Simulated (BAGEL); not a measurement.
**HF/STO-3G (density fitting with cc-pvqz-jkfit) run of [CSO3F3]− (SMILES [O-]S(=O)(=O)C(F)(F)F)**

Aim: the vertical ionisation energy of [CSO3F3]− at HF/STO-3G (density fitting with cc-pvqz-jkfit), from 2 runs. 

The results are computed with BAGEL 1.2.2.

4 further runs of the same task are left out: 4 that didn't finish.

## Step 1: The system as given

[CSO3F3]−: 8 atoms, total charge -1, spin state singlet. As SMILES, `[O-]S(=O)(=O)C(F)(F)F`. Geometry: relaxed at PBE0-D4/def2-TZVPD.

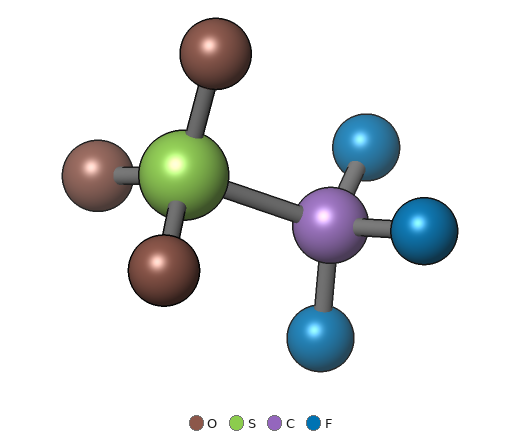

Viewed from a chosen angle; oxygen brown, sulfur green, carbon purple, fluorine blue.

## Step 2: The energy at HF/STO-3G (density fitting with cc-pvqz-jkfit)

input.json

```json
{ "bagel": [

{
  "title": "molecule",
  "basis": "sto-3g",
  "df_basis": "cc-pvqz-jkfit",
  "angstrom": true,
  "geometry": [
    { "atom": "O", "xyz": [   -0.452120,   -1.793850,    0.534600 ] },
    { "atom": "S", "xyz": [    0.514500,   -0.855220,    0.007850 ] },
    { "atom": "O", "xyz": [    1.622110,   -0.542800,    0.884460 ] },
    { "atom": "O", "xyz": [    0.853150,   -1.026290,   -1.388190 ] },
    { "atom": "C", "xyz": [   -0.440870,    0.732840,   -0.006730 ] },
    { "atom": "F", "xyz": [   -0.854330,    1.079580,    1.221330 ] },
    { "atom": "F", "xyz": [    0.292430,    1.753940,   -0.474640 ] },
    { "atom": "F", "xyz": [   -1.534870,    0.651830,   -0.778680 ] }
  ]
},
{ "title": "hf", "charge": -1 },
{ "title": "print", "file": "orbitals.molden", "orbitals": true }

]}
```

Launch:

```sh
$ BAGEL_NUM_THREADS=1 BAGEL input.json > input.out
```

Standard output:

```text
* using 1 threads per process

  ===============================================================
  ===============================================================

  *** Geometry ***

  { "atom" : "O", "xyz" : [     -0.854383,     -3.389885,      1.010248 ] },
  { "atom" : "S", "xyz" : [      0.972264,     -1.616132,      0.014834 ] },
  { "atom" : "O", "xyz" : [      3.065344,     -1.025743,      1.671387 ] },
  { "atom" : "O", "xyz" : [      1.612220,     -1.939407,     -2.623299 ] },
  { "atom" : "C", "xyz" : [     -0.833124,      1.384867,     -0.012718 ] },
  { "atom" : "F", "xyz" : [     -1.614450,      2.040111,      2.307979 ] },
  { "atom" : "F", "xyz" : [      0.552613,      3.314466,     -0.896940 ] },
  { "atom" : "F", "xyz" : [     -2.900484,      1.231780,     -1.471492 ] },

  Number of auxiliary basis functions:      890

  Since a DF basis is specified, we compute 2- and 3-index integrals:
    o Being stored without compression. Storage requirement is 0.014 GB

  Number of basis functions:       44
  Number of electrons      :       73

    * METHOD: MOLECULE                             1.09

  *** RHF ***

  === Nuclear Repulsion ===
   555.3700217781

      * DIIS with orbital gradients will be used.

  === RHF iteration (sto-3g) ===
      0       -945.13429608          0.02740050           0.13
      1       -945.56547072          0.01168660           0.09
      2       -945.64486859          0.00151794           0.12
      3       -945.64865739          0.00039139           0.12
      4       -945.64896923          0.00009134           0.12
      5       -945.64898364          0.00001830           0.14
      6       -945.64898406          0.00000283           0.11
      7       -945.64898407          0.00000071           0.10
      8       -945.64898407          0.00000015           0.09
      9       -945.64898407          0.00000004           0.09
     10       -945.64898407          0.00000001           0.09
     11       -945.64898407          0.00000000           0.09
    * SCF iteration converged.

    * Permanent dipole moment:
           (    0.813893,    -1.352885,     0.012423) a.u.

    * METHOD: HF                                   1.48

    * METHOD: PRINT                                0.00

  ===============================================================
```

Wall time 3 s (1 thread of Intel Xeon 6975P-C (Granite Rapids), shared host); peak memory 0.12 GiB.

## Step 3: Doublet neutral CSO3F3

input.json

```json
{ "bagel": [

{
  "title": "molecule",
  "basis": "sto-3g",
  "df_basis": "cc-pvqz-jkfit",
  "angstrom": "true",
  "geometry": [
    { "atom": "O", "xyz": [      -0.452120,      -1.793850,       0.534600 ] },
    { "atom": "S", "xyz": [       0.514500,      -0.855220,       0.007850 ] },
    { "atom": "O", "xyz": [       1.622110,      -0.542800,       0.884460 ] },
    { "atom": "O", "xyz": [       0.853150,      -1.026290,      -1.388190 ] },
    { "atom": "C", "xyz": [      -0.440870,       0.732840,      -0.006730 ] },
    { "atom": "F", "xyz": [      -0.854330,       1.079580,       1.221330 ] },
    { "atom": "F", "xyz": [       0.292430,       1.753940,      -0.474640 ] },
    { "atom": "F", "xyz": [      -1.534870,       0.651830,      -0.778680 ] }
  ]
},

{ "title": "uhf", "charge": 0, "nopen": 1 },

{ "title": "print", "file": "orbitals.molden", "orbitals": "true" }

]}
```

Launch:

```sh
$ BAGEL_NUM_THREADS=1 BAGEL input.json > input.out
```

Standard output:

```text
* using 1 threads per process

  ===============================================================
  ===============================================================

  *** Geometry ***

  { "atom" : "O", "xyz" : [     -0.854383,     -3.389885,      1.010248 ] },
  { "atom" : "S", "xyz" : [      0.972264,     -1.616132,      0.014834 ] },
  { "atom" : "O", "xyz" : [      3.065344,     -1.025743,      1.671387 ] },
  { "atom" : "O", "xyz" : [      1.612220,     -1.939407,     -2.623299 ] },
  { "atom" : "C", "xyz" : [     -0.833124,      1.384867,     -0.012718 ] },
  { "atom" : "F", "xyz" : [     -1.614450,      2.040111,      2.307979 ] },
  { "atom" : "F", "xyz" : [      0.552613,      3.314466,     -0.896940 ] },
  { "atom" : "F", "xyz" : [     -2.900484,      1.231780,     -1.471492 ] },

  Number of auxiliary basis functions:      890

  Since a DF basis is specified, we compute 2- and 3-index integrals:
    o Being stored without compression. Storage requirement is 0.014 GB

  Number of basis functions:       44
  Number of electrons      :       73

    * METHOD: MOLECULE                             0.58

  *** Open-shell HF ***

  === Nuclear Repulsion ===
   555.3700217781

      * DIIS with orbital gradients will be used.

  === UHF iteration (sto-3g) ===
      0       -945.01837160          0.06052657           0.18
      1       -945.52547930          0.02753324           0.18
      2       -945.61576307          0.01151256           0.17
      3       -945.63372227          0.00139292           0.17
      4       -945.63543346          0.00029485           0.17
      5       -945.63555918          0.00012555           0.17
      6       -945.63559364          0.00005598           0.17
      7       -945.63560312          0.00002231           0.18
      8       -945.63560513          0.00000780           0.17
      9       -945.63560542          0.00000202           0.17
     10       -945.63560544          0.00000109           0.17
     11       -945.63560545          0.00000085           0.17
     12       -945.63560545          0.00000080           0.17
     13       -945.63560545          0.00000091           0.17
     14       -945.63560545          0.00000063           0.17
     15       -945.63560545          0.00000029           0.18
     16       -945.63560545          0.00000012           0.17
     17       -945.63560545          0.00000009           0.17
     18       -945.63560545          0.00000007           0.17
     19       -945.63560545          0.00000007           0.17
     20       -945.63560545          0.00000006           0.17
     21       -945.63560545          0.00000006           0.17
     22       -945.63560545          0.00000005           0.17
     23       -945.63560545          0.00000005           0.17
     24       -945.63560545          0.00000005           0.17
     25       -945.63560545          0.00000005           0.17
     26       -945.63560545          0.00000005           0.17
     27       -945.63560545          0.00000005           0.17
     28       -945.63560545          0.00000005           0.17
     29       -945.63560545          0.00000005           0.18
     30       -945.63560545          0.00000005           0.18
     31       -945.63560545          0.00000005           0.17
     32       -945.63560545          0.00000005           0.19
     33       -945.63560545          0.00000005           0.18
     34       -945.63560545          0.00000005           0.17
     35       -945.63560545          0.00000005           0.17
     36       -945.63560545          0.00000005           0.17
     37       -945.63560545          0.00000005           0.17
     38       -945.63560545          0.00000005           0.17
     39       -945.63560545          0.00000005           0.17
     40       -945.63560545          0.00000005           0.17
     41       -945.63560545          0.00000005           0.17
     42       -945.63560545          0.00000004           0.17
     43       -945.63560545          0.00000004           0.17
     44       -945.63560545          0.00000004           0.16
     45       -945.63560545          0.00000004           0.16
     46       -945.63560545          0.00000004           0.17
     47       -945.63560545          0.00000004           0.17
     48       -945.63560545          0.00000003           0.17
     49       -945.63560545          0.00000003           0.17
     50       -945.63560545          0.00000003           0.17
     51       -945.63560545          0.00000003           0.17
     52       -945.63560545          0.00000003           0.17
     53       -945.63560545          0.00000003           0.17
     54       -945.63560545          0.00000003           0.17
     55       -945.63560545          0.00000001           0.17
     56       -945.63560545          0.00000001           0.17
    * SCF iteration converged.

    * S^2 (UHF) is 0.7878

    * Permanent dipole moment:
           (    0.535592,    -0.890280,     0.008172) a.u.

    * METHOD: UHF                                 10.00

    * METHOD: PRINT                                0.00

  ===============================================================
```

It took 11 s on 1 thread of Intel Xeon 6975P-C (Granite Rapids), shared host; peak memory 0.12 GiB.

## Step 4: What came out

Level: HF/STO-3G (density fitting with cc-pvqz-jkfit).

| quantity | value |
| --- | --- |
| singlet [CSO3F3]−: total energy | -945.64898 Eh |
| singlet [CSO3F3]−: HOMO energy | -0.93 eV |
| singlet [CSO3F3]−: LUMO energy | 16.07 eV |
| singlet [CSO3F3]−: HOMO–LUMO gap (to an unbound level, set by the basis) | 17.01 eV |
| doublet neutral CSO3F3: total energy | -945.63561 Eh |
| doublet neutral CSO3F3: dipole moment | 2.64 D |
| doublet neutral CSO3F3: ⟨S²⟩ | 0.788 |
| vertical detachment energy (to the doublet neutral) | 0.364 eV |

The vertical ionisation energy comes to 0.36 eV (8.4 kcal/mol). The negative HOMO energy of the first species, 0.93 eV, lies 0.57 eV above that difference. In a minimal basis such a difference can be off by several eV, whatever the method.
